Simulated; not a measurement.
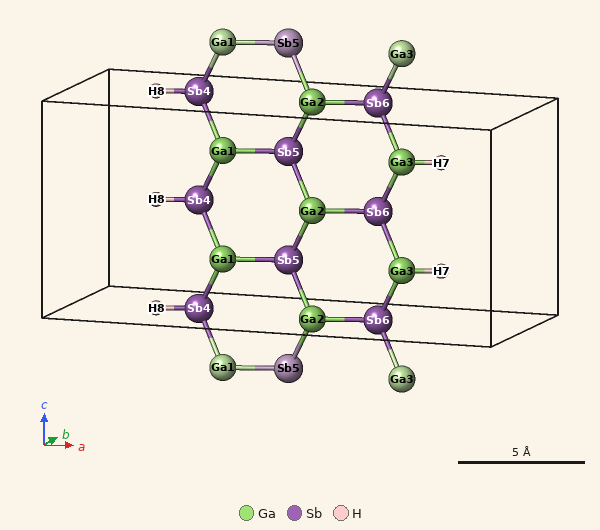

**Figure 1.** The structure as given in the input (ball-and-stick view of the 2 repeat of the cell, with the vacuum cut short, seen slightly off an axis; neighbours outside the cell are drawn fainter; atoms are numbered from 1 in the order of the input). An atom can appear more than once, as a periodic image.

**Geometry relaxation of Ga3Sb3H2 (part 1 of 4)**

System: Ga3Sb3H2 (8 atoms in the cell).
Method: DFT PBE, scalar-relativistic, plane waves, PAW, spin-polarised.

The run did not end well. It belongs to a series of runs on one base structure; here: zigzag ribbon, 3 formula units a period, edges capped with H, edge spins opposed. Figures and captions count atoms from 1; the log counts them from 0 in places.

**Output**
```
Engine: dft, x86_64-unknown-linux-gnu
Pseudopotentials: kind: paw
Pseudopotential: Ga, paw, valence charge 13, recommended cutoff 420 eV (normal), Ga.paw
Pseudopotential: Sb, paw, valence charge 15, recommended cutoff 420 eV (normal), Sb.paw
Pseudopotential: H, paw, valence charge 1, recommended cutoff 420 eV (normal), H.paw
Functional definition: PBE
  parameter kappa = 0.804
  parameter beta = 0.06672455060314922
  exchange = pbe_x(kappa = kappa, mu = beta*pi^2/3)
  correlation = pbe_c(beta = beta)
Crystal: 8 atoms, lattice volume = 918.903 Å³
Basis set: ecut = 420 eV, 17997 PW (Γ), exchange–correlation on 288×144×60 points (8 copies of the dense FFT grid, shifted against one another)
Bands: 53, of which v1, the nominal top of the filled ones, is band 43 counted from 1 (42 counted from 0)
Symmetry: 2 space group operations
Space group: Pm (ITA 6), of the structure as read, at distance tolerance 9.7e-5 Å
Magnetic group: BNS 6.18 (UNI 25), of the structure as read, at distance tolerance 9.7e-5 Å
k-points: 7 of 12
Non-local potential: Ga, projectors of the file, l = 0: 2, l = 1: 2, l = 2: 3, l = 3: 1
Non-local potential: Sb, projectors of the file, l = 0: 2, l = 1: 2, l = 2: 2, l = 3: 2
Non-local potential: H, projectors of the file, l = 0: 2, l = 1: 1
PAW form: soft (Blöchl's): semilocal exchange-correlation on the pseudo side does not see the compensation charge
PAW one-centre angular grid: Ga, 590 points (default); XC on 64 Gauss nodes
PAW one-centre angular grid: Sb, 590 points (default); XC on 64 Gauss nodes
PAW one-centre angular grid: H, 110 points (default); XC on 64 Gauss nodes
Initial density: superposition of atomic densities (neutral atoms: chi_scale 0, normalization atom)
Starting moments: Σ|m| = 2 μB on 2 of 8 sites
Starting magnetic order: compensated ferrimagnet; no operation exchanges its spin sublattices
Initial wavefunctions: pseudopotential atomic-orbital guess
Functional: x = pbe(κ = 0.804, μ = 0.2195149727645171), c = pbe(β = 0.06672455060314922)
SCF iter   1: F=—  HF=-30832.563267 eV  |F-HF|=—  |Δ(HF+E_count)|=         —  Δρ=2.02e-2 (↑2.01e-2 ↓2.02e-2)  dr2=3.34e0  dr2_m=2.76e0  M=0.000 μB ∫|m|=0.185 μB  β_m=0.30  ethr=3.10e-3  ⟨swp⟩=10.8  Hψ=3531  notcnv=0  defer=3
preconditioner: auto → Resta (q_TF=auto, 1.838 Å⁻¹)  ε∞=1.5  [insulator: Δε(μ)=1.362 eV  Ē_g=12.886 eV  σ=0.050 eV  W_gap=1.00  n_scr=94 (ndim 8)  ℏωp=9.2 eV  f_vac=0.682  D(μ)=0.00/eV (n_scr^D=0)  ε∞_Penn≈1.5  vacuum switching on, ρ_ref=1.2e-2 e/Å³]
spin=Collinear: Resta preconditioning applied to the charge; magnetization (m = ρ↑ − ρ↓) channel mixes plain (no charge-response kernel on spin).
SCF iter   2: F=—  HF=-30832.046485 eV  |F-HF|=—  |Δ(HF+E_count)|=   5.17e-1  Δρ=1.41e-2 (↑1.41e-2 ↓1.37e-2)  dr2=1.19e0  dr2_m=1.38e0  M=0.000 μB ∫|m|=0.147 μB  β_m=0.30  ethr=3.10e-3  ⟨swp⟩=2.6  Hψ=1017  notcnv=0  defer=61
SCF iter   3: F=—  HF=-30831.811419 eV  |F-HF|=—  |Δ(HF+E_count)|=   2.35e-1  Δρ=9.33e-3 (↑9.33e-3 ↓9.04e-3)  dr2=1.10e-1  dr2_m=6.86e-1  M=0.000 μB ∫|m|=0.117 μB  β_m=0.30  ethr=1.38e-3  ⟨swp⟩=3.0  Hψ=947  notcnv=0  defer=61
SCF iter   4: F=—  HF=-30831.836094 eV  |F-HF|=—  |Δ(HF+E_count)|=   2.47e-2  Δρ=6.46e-3 (↑6.46e-3 ↓6.37e-3)  dr2=1.75e-2  dr2_m=3.42e-1  M=0.000 μB ∫|m|=0.092 μB  β_m=0.30  ethr=1.28e-4  ⟨swp⟩=2.9  Hψ=1081  notcnv=0  defer=58
SCF iter   5: F=—  HF=-30831.855061 eV  |F-HF|=—  |Δ(HF+E_count)|=   1.90e-2  Δρ=4.52e-3 (↑4.52e-3 ↓4.49e-3)  dr2=3.28e-3  dr2_m=1.70e-1  M=0.000 μB ∫|m|=0.074 μB  β_m=0.30  ethr=2.03e-5  ⟨swp⟩=2.0  Hψ=810  notcnv=0  defer=58
SCF iter   6: F=—  HF=-30831.865391 eV  |F-HF|=—  |Δ(HF+E_count)|=   1.03e-2  Δρ=3.19e-3 (↑3.19e-3 ↓3.16e-3)  dr2=4.86e-4  dr2_m=8.48e-2  M=0.000 μB ∫|m|=0.058 μB  β_m=0.30  ethr=3.82e-6  ⟨swp⟩=2.0  Hψ=940  notcnv=0  defer=58
Mixer restart at iter 6: flushing history
spin-set hold released at iteration 6 (site moments contracting): the magnetisation degrees of freedom join the quasi-Newton model from the next iteration; the mixer history was flushed
SCF iter   7: F=—  HF=-30831.870380 eV  |F-HF|=—  |Δ(HF+E_count)|=   4.99e-3  Δρ=2.25e-3 (↑2.25e-3 ↓2.23e-3)  dr2=2.23e-4  dr2_m=4.23e-2  M=0.000 μB ∫|m|=0.046 μB  β_m=0.65  ethr=5.65e-7  ⟨swp⟩=2.2  Hψ=1052  notcnv=0  defer=58
SCF iter   8: F=—  HF=-30831.875761 eV  |F-HF|=—  |Δ(HF+E_count)|=   5.38e-3  Δρ=5.13e-5 (↑5.13e-5 ↓3.84e-5)  dr2=1.87e-4  dr2_m=1.19e-5  M=0.000 μB ∫|m|=0.011 μB  β_m=0.61  ethr=2.60e-7  ⟨swp⟩=3.1  Hψ=1303  notcnv=0  defer=58
SCF iter   9: F=—  HF=-30831.875802 eV  |F-HF|=—  |Δ(HF+E_count)|=   4.10e-5  Δρ=4.06e-5 (↑3.29e-5 ↓4.06e-5)  dr2=2.90e-4  dr2_m=4.82e-6  M=0.000 μB ∫|m|=0.007 μB  β_m=0.46  ethr=2.17e-7  ⟨swp⟩=2.4  Hψ=1264  notcnv=0  defer=58
SCF iter  10: F=—  HF=-30831.875750 eV  |F-HF|=—  |Δ(HF+E_count)|=   5.26e-5  Δρ=2.26e-5 (↑2.13e-5 ↓2.26e-5)  dr2=1.57e-6  dr2_m=3.96e-6  M=0.000 μB ∫|m|=0.007 μB  β_m=0.66  ethr=2.17e-7  ⟨swp⟩=2.0  Hψ=784  notcnv=0  defer=58
SCF iter  11: F=—  HF=-30831.875821 eV  |F-HF|=—  |Δ(HF+E_count)|=   7.16e-5  Δρ=1.22e-5 (↑1.22e-5 ↓7.45e-6)  dr2=3.82e-6  dr2_m=6.55e-7  M=0.000 μB ∫|m|=0.003 μB  β_m=0.58  ethr=1.83e-9  ⟨swp⟩=3.1  Hψ=1512  notcnv=0  defer=58
SCF iter  12: F=—  HF=-30831.875823 eV  |F-HF|=—  |Δ(HF+E_count)|=   1.16e-6  Δρ=3.75e-6 (↑3.58e-6 ↓3.75e-6)  dr2=1.17e-7  dr2_m=1.05e-7  M=0.000 μB ∫|m|=0.001 μB  β_m=0.61  ethr=1.83e-9  ⟨swp⟩=2.4  Hψ=1269  notcnv=0  defer=58
SCF iter  13: F=—  HF=-30831.875823 eV  |F-HF|=—  |Δ(HF+E_count)|=   2.91e-7  Δρ=1.93e-6 (↑1.84e-6 ↓1.93e-6)  dr2=3.12e-8  dr2_m=2.78e-8  M=0.000 μB ∫|m|=0.001 μB  β_m=0.68  ethr=1.16e-10  ⟨swp⟩=22.3  Hψ=6246  notcnv=0
SCF iter  14: F=—  HF=-30831.875823 eV  |F-HF|=—  |Δ(HF+E_count)|=   1.06e-7  Δρ=7.26e-7 (↑7.26e-7 ↓6.29e-7)  dr2=4.95e-8  dr2_m=2.59e-9  M=0.000 μB ∫|m|=0.000 μB  β_m=0.51  ethr=3.63e-11  ⟨swp⟩=9.8  Hψ=4604  notcnv=0
SCF iter  15: F=—  HF=-30831.875823 eV  |F-HF|=—  |Δ(HF+E_count)|=  5.38e-10  Δρ=2.27e-7 (↑2.20e-7 ↓2.27e-7)  dr2=8.18e-10  dr2_m=3.18e-10  M=0.000 μB ∫|m|=0.000 μB  β_m=0.52  ethr=3.63e-11  ⟨swp⟩=8.6  Hψ=4311  notcnv=0
SCF iter  16: F=—  HF=-30831.875823 eV  |F-HF|=—  |Δ(HF+E_count)|=  7.79e-10  Δρ=1.33e-7 (↑1.33e-7 ↓1.20e-7)  dr2=1.20e-10  dr2_m=1.09e-10  M=0.000 μB ∫|m|=0.000 μB  β_m=0.63  ethr=1.00e-12  ⟨swp⟩=7.0  Hψ=3741  notcnv=0
SCF iter  17: F=-30831.875823 eV  HF=-30831.875823 eV  |F-HF|=4.37e-11  |Δ(HF+E_count)|=  3.49e-10  Δρ=6.62e-8 (↑6.62e-8 ↓6.19e-8)  dr2=4.65e-11  dr2_m=2.99e-11  M=0.000 μB ∫|m|=0.000 μB  ethr=1.00e-12  ⟨swp⟩=7.1  Hψ=3563  notcnv=0
WARN: the starting moments were not kept: the SCF closed with an absolute magnetisation of 1.9e-5 μB, where they sum to 2 μB in size (2 sites). That is at most 0.1 of that sum. Measured as dr2_m measures the in/out step, that magnetisation stands 1.0e-11 eV from none, at or under the dr2_threshold of 1.0e-7 eV: it is no larger than a step whose dr2_m would equal this threshold. The system may hold no moment; this SCF shows only that its start led to no more than that. To try another start: raise the starting moments (crystal.atoms[].spin, magnetization.per_species, magnetization.initial_magnetization, or on a non-collinear deck that types none of these the spinor_matrix: blocks that start its atoms; where the total moment is fixed, keep their sum and leave initial_magnetization as it is; typed ones take the place of any that the run laid by itself, positive ones on a crystal's lanthanoids without a Hubbard term where scf.initial_density.shell_occupations: [] is typed) or, if the notice of its spin-set hold's release reads "site moments contracting" or "site moments show no strong build", lengthen the hold (scf.mixing.spin_hold: { on: { confirm: 4 } }). Each may lead to a state that holds a moment. A second SCF, from the converged charge density, with the starting moments and any scf.initial_density.shell_occupations laid on it anew, would have followed, and was not run: the deck does not ask for one (magnetization.retry_lost_moments is false, the default). To let it run, set magnetization.retry_lost_moments: true and run the deck again, where that key's refused combinations let it; where memory then withholds it, that run's warning says so.
SCF 1 converged in 17 iterations: F = -30831.875823 eV  dr2 = 4.65e-11
  greatest PAW one-centre occupation: 0.995 electrons in one spin orbital (limit 2), on the Sb atom at site 3 (counted from 0), in its partial waves of l = 2
relax step   1: F+E_penalty+E_count = -30831.87582301 eV  Δ(F+E_penalty+E_count) = +0.000e0 eV  max|allowed force component| = 5.509e-1 eV/Å  Δτ_max = 0.0000 Å  P = -0.064 GPa  Ω = 918.903 Å³  fix = [a, b, alpha, beta, gamma]  reactions: a -0.099, b +0.015 GPa; gamma -0.057 GPa/rad  (17 SCF iters, dr2 threshold 1.00e-7 eV, accepted)
Crystal: 8 atoms, lattice volume = 918.538 Å³
Basis set: ecut = 420 eV, 17993 PW (Γ), exchange–correlation on 288×144×60 points (8 copies of the dense FFT grid, shifted against one another)
Initial density: handed on by an earlier stage of this run
Starting moments: Σ|m| = 2 μB on 2 of 8 sites; this step starts from the density that it was given
Initial wavefunctions: those handed on with the density
iter 1 solved again at ethr=1.43e-4 eV; its pass at ethr=3.10e-3 eV (dr2=1.23e-1 eV) is discarded
SCF iter   1: F=—  HF=-30831.628620 eV  |F-HF|=—  |Δ(HF+E_count)|=         —  Δρ=8.85e-3 (↑8.85e-3 ↓7.77e-3)  dr2=1.24e-1  dr2_m=5.50e-1  M=0.000 μB ∫|m|=0.081 μB  β_m=0.30  ethr=1.43e-4  ⟨swp⟩=2.7  Hψ=3541  notcnv=0
preconditioner: auto → Resta (q_TF=auto, 1.838 Å⁻¹)  ε∞=1.5  [insulator: Δε(μ)=1.543 eV  Ē_g=13.006 eV  σ=0.050 eV  W_gap=1.00  n_scr=94 (ndim 8)  ℏωp=9.2 eV  f_vac=0.710  D(μ)=0.00/eV (n_scr^D=0)  ε∞_Penn≈1.5  vacuum switching on, ρ_ref=1.2e-2 e/Å³]
spin=Collinear: Resta preconditioning applied to the charge; magnetization (m = ρ↑ − ρ↓) channel mixes plain (no charge-response kernel on spin).
SCF iter   2: F=—  HF=-30831.841383 eV  |F-HF|=—  |Δ(HF+E_count)|=   2.13e-1  Δρ=6.19e-3 (↑6.19e-3 ↓5.54e-3)  dr2=4.54e-2  dr2_m=2.75e-1  M=0.000 μB ∫|m|=0.063 μB  β_m=0.61  ethr=1.43e-4  ⟨swp⟩=3.7  Hψ=1099  notcnv=0
SCF iter   3: F=—  HF=-30832.090186 eV  |F-HF|=—  |Δ(HF+E_count)|=   2.49e-1  Δρ=1.06e-3 (↑1.06e-3 ↓1.01e-3)  dr2=2.59e-1  dr2_m=3.84e-3  M=0.000 μB ∫|m|=0.018 μB  β_m=0.45  ethr=5.28e-5  ⟨swp⟩=5.5  Hψ=1673  notcnv=0
SCF iter   4: F=—  HF=-30832.043229 eV  |F-HF|=—  |Δ(HF+E_count)|=   4.70e-2  Δρ=1.88e-4 (↑1.49e-4 ↓1.88e-4)  dr2=6.27e-4  dr2_m=1.67e-4  M=0.000 μB ∫|m|=0.011 μB  β_m=0.48  ethr=5.28e-5  ⟨swp⟩=4.1  Hψ=1679  notcnv=0  defer=60
SCF iter   5: F=—  HF=-30832.041857 eV  |F-HF|=—  |Δ(HF+E_count)|=   1.37e-3  Δρ=8.01e-5 (↑6.71e-5 ↓8.01e-5)  dr2=9.12e-5  dr2_m=3.23e-5  M=0.000 μB ∫|m|=0.007 μB  β_m=0.52  ethr=7.28e-7  ⟨swp⟩=2.0  Hψ=1067  notcnv=0  defer=60
SCF iter   6: F=—  HF=-30832.041888 eV  |F-HF|=—  |Δ(HF+E_count)|=   3.14e-5  Δρ=3.10e-5 (↑3.10e-5 ↓3.01e-5)  dr2=1.64e-5  dr2_m=6.02e-6  M=0.000 μB ∫|m|=0.004 μB  β_m=0.58  ethr=1.06e-7  ⟨swp⟩=2.1  Hψ=1177  notcnv=0  defer=60
SCF iter   7: F=—  HF=-30832.041901 eV  |F-HF|=—  |Δ(HF+E_count)|=   1.27e-5  Δρ=1.34e-5 (↑1.34e-5 ↓1.18e-5)  dr2=1.57e-5  dr2_m=9.38e-7  M=0.000 μB ∫|m|=0.002 μB  β_m=0.50  ethr=1.90e-8  ⟨swp⟩=2.0  Hψ=1157  notcnv=0  defer=60
SCF iter   8: F=—  HF=-30832.041900 eV  |F-HF|=—  |Δ(HF+E_count)|=   9.26e-7  Δρ=6.76e-6 (↑6.76e-6 ↓6.58e-6)  dr2=8.36e-7  dr2_m=3.29e-7  M=0.000 μB ∫|m|=0.001 μB  β_m=0.51  ethr=1.82e-8  ⟨swp⟩=2.0  Hψ=795  notcnv=0  defer=60
iter 9 did not close the SCF: its close was put off for a magnetic moment that had not settled (scf_convergence_deferred on its scf_iter line)
SCF iter   9: F=-30832.041901 eV  HF=-30832.041901 eV  |F-HF|=1.39e-7  |Δ(HF+E_count)|=   7.88e-7  Δρ=3.04e-6 (↑2.96e-6 ↓3.04e-6)  dr2=6.30e-8  dr2_m=6.96e-8  M=0.000 μB ∫|m|=0.001 μB  β_m=0.54  ethr=9.30e-10  ⟨swp⟩=21.4  Hψ=6403  notcnv=0
iter 10 did not close the SCF: its close was put off for a magnetic moment that had not settled (scf_convergence_deferred on its scf_iter line)
SCF iter  10: F=-30832.041901 eV  HF=-30832.041901 eV  |F-HF|=3.40e-8  |Δ(HF+E_count)|=   2.03e-7  Δρ=1.54e-6 (↑1.54e-6 ↓1.36e-6)  dr2=1.38e-8  dr2_m=1.63e-8  M=0.000 μB ∫|m|=0.000 μB  β_m=0.60  ethr=7.33e-11  ⟨swp⟩=7.9  Hψ=5019  notcnv=0
iter 11 did not close the SCF: its close was put off for a magnetic moment that had not settled (scf_convergence_deferred on its scf_iter line)
SCF iter  11: F=-30832.041901 eV  HF=-30832.041901 eV  |F-HF|=4.05e-9  |Δ(HF+E_count)|=   5.94e-8  Δρ=5.60e-7 (↑4.45e-7 ↓5.60e-7)  dr2=1.61e-9  dr2_m=1.98e-9  M=0.000 μB ∫|m|=0.000 μB  β_m=0.64  ethr=1.60e-11  ⟨swp⟩=7.5  Hψ=4799  notcnv=0
SCF iter  12: F=-30832.041901 eV  HF=-30832.041901 eV  |F-HF|=3.53e-10  |Δ(HF+E_count)|=   7.09e-9  Δρ=2.10e-7 (↑2.10e-7 ↓1.66e-7)  dr2=4.02e-10  dr2_m=2.66e-10  M=0.000 μB ∫|m|=0.000 μB  ethr=1.87e-12  ⟨swp⟩=5.4  Hψ=4106  notcnv=0
the starting moments were not kept: the SCF closed with an absolute magnetisation of 5.0e-5 μB, where they sum to 2 μB in size (2 sites). That is at most 0.1 of that sum. Measured as dr2_m measures the in/out step, that magnetisation stands 9.3e-11 eV from none, at or under the dr2_threshold of 8.0e-7 eV: it is no larger than a step whose dr2_m would equal this threshold.
SCF 2 converged in 12 iterations: F = -30832.041901 eV  dr2 = 4.02e-10
[... from here on the iterations of each SCF are left out, up to the last one ...]
relax step   2: F+E_penalty+E_count = -30832.04190096 eV  Δ(F+E_penalty+E_count) = -1.661e-1 eV  max|allowed force component| = 5.797e-1 eV/Å  Δτ_max = 0.1978 Å  P = -0.092 GPa  Ω = 918.538 Å³  energy of the carried Pulay correction = +2.346e-5 eV  fix = [a, b, alpha, beta, gamma]  reactions: a -0.218, b -0.027 GPa; gamma +0.103 GPa/rad  (12 SCF iters, dr2 threshold 8.00e-7 eV, accepted)
[... from here on the SCF iterations and repeated set-up lines of each step are left out, up to the last step ...]
SCF 3 converged in 11 iterations: F = -30832.087799 eV  dr2 = 1.48e-10
relax step   3: F+E_penalty+E_count = -30832.08779877 eV  Δ(F+E_penalty+E_count) = -4.590e-2 eV  max|allowed force component| = 1.338e-1 eV/Å  Δτ_max = 0.1175 Å  P = +0.007 GPa  Ω = 917.067 Å³  energy of the carried Pulay correction = +1.182e-4 eV  fix = [a, b, alpha, beta, gamma]  reactions: a +0.043, b +0.017 GPa; gamma -0.010 GPa/rad  (11 SCF iters, dr2 threshold 8.00e-7 eV, accepted)
SCF 4 converged in 11 iterations: F = -30832.131209 eV  dr2 = 1.53e-9
relax step   4: F+E_penalty+E_count = -30832.13120869 eV  Δ(F+E_penalty+E_count) = -4.341e-2 eV  max|allowed force component| = 1.085e-1 eV/Å  Δτ_max = 0.1709 Å  P = +0.000 GPa  Ω = 914.931 Å³  energy of the carried Pulay correction = +2.560e-4 eV  fix = [a, b, alpha, beta, gamma]  reactions: a -0.006, b +0.022 GPa; gamma +0.003 GPa/rad  (11 SCF iters, dr2 threshold 8.00e-7 eV, accepted)
SCF 5 converged in 12 iterations: F = -30832.178995 eV  dr2 = 1.21e-10
relax step   5: F+E_penalty+E_count = -30832.17899471 eV  Δ(F+E_penalty+E_count) = -4.779e-2 eV  max|allowed force component| = 8.969e-2 eV/Å  Δτ_max = 0.2000 Å  P = -0.002 GPa  Ω = 912.898 Å³  energy of the carried Pulay correction = +3.875e-4 eV  fix = [a, b, alpha, beta, gamma]  reactions: a -0.014, b +0.012 GPa; gamma +0.009 GPa/rad  (12 SCF iters, dr2 threshold 7.36e-7 eV, accepted)
SCF 6 converged in 11 iterations: F = -30832.209512 eV  dr2 = 6.61e-10
```

Timing: the PBE cell relaxation behind this (8 atoms in its input) lasted 9.1 min of wall time on 4 threads of AMD EPYC 9R45 (Zen 5), with a peak memory of 1.8 GiB. Launch command: `dft run input.yaml --threads 4 --pin off --max-ram 11264MiB --backend cpu --events-out ev --progress --plain --runs-dir out`. The host was shared, so the time is rough. The program was a development build.
